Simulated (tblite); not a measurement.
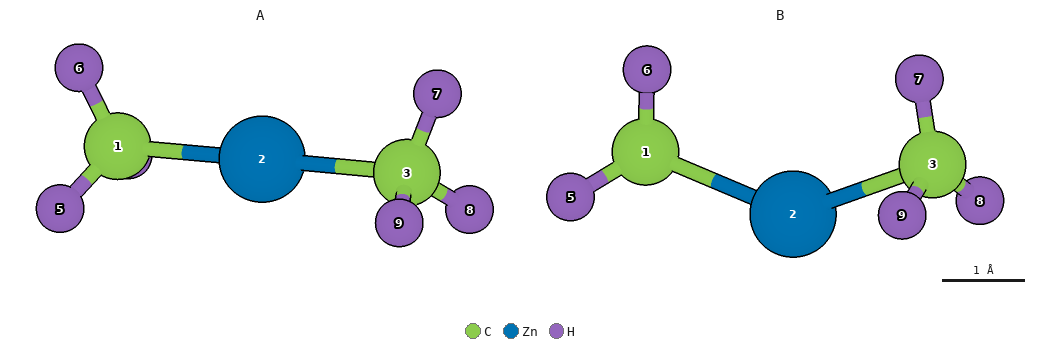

Two geometries of C$_{2}$H$_{6}$Zn, drawn at one scale. One is the start of a relaxation, the other its converged end. The picture is a ball-and-stick view, seen from a free direction.

The calculation used GFN2-xTB geometry optimisation, gas phase in tblite. 

**Which of the two is the end point?**

Structure A is the relaxed one. The energy falls by 91.3 kJ/mol in 39 geometry steps. The Zn atom moves most after the best rigid fit: 0.70 Å. Largest moves by element: Zn 0.70 Å, H 0.67 Å, C 0.14 Å. Among the contacts that change: C–Zn 2.172 → 2.042 Å, C–Zn 2.129 → 2.041 Å, C–H 1.063 → 1.086 Å, C–H 1.105 → 1.086 Å. Among the angles between lasting bonds that change: C–Zn–C 141.3° → 179.8°, Zn–C–H 84.8° → 111.7°, Zn–C–H 88.2° → 111.7°.

Cost: the GFN2-xTB geometry optimisation behind this (9 atoms in its input) needed 0.11 s of wall time on one thread of Arm Neoverse V1, with a peak memory of 0.18 GiB. The host was shared with other jobs, which can slow a run.
